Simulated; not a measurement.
# Si on Cu(100): the work function

The potential energy of an electron, averaged over planes parallel to the surface, for a clean slab of Cu(100) and one with Si on its upper face (PBE). Zero is each slab's Fermi level.

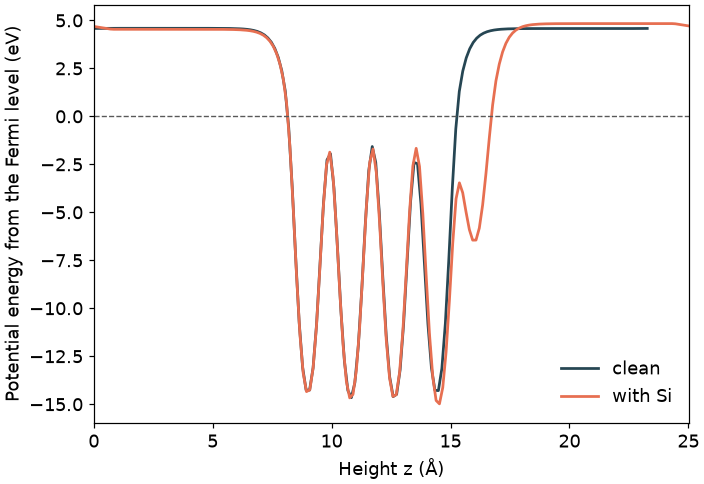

There is one Si atom to 13.0 Å² of surface. Si raises the work function of the covered face from 4.57 to 4.83 eV; the bare lower face of the same slab stays at 4.53 eV. A rise means that the layer carries a dipole with its negative end outwards, of 0.02 e Å for each adsorbate. The slopes at the cell's edges are the counter-step of the dipole correction.

Values given without a source come from calculations.

Measured cost of the runs behind these results (PBE, cutoff 420 eV), all on 4 threads of Intel Xeon Platinum 8259CL at 2.50GHz (Skylake/Cascade Lake), shared host:

| run | formula | atoms | k-mesh | wall time |
| --- | --- | --- | --- | --- |
| relaxation of atoms | Cu | 4 | 12×12×1 | 31 s |
| relaxation of atoms and DOS | Cu8Si | 18 | 6×6×1 | 3.6 min |
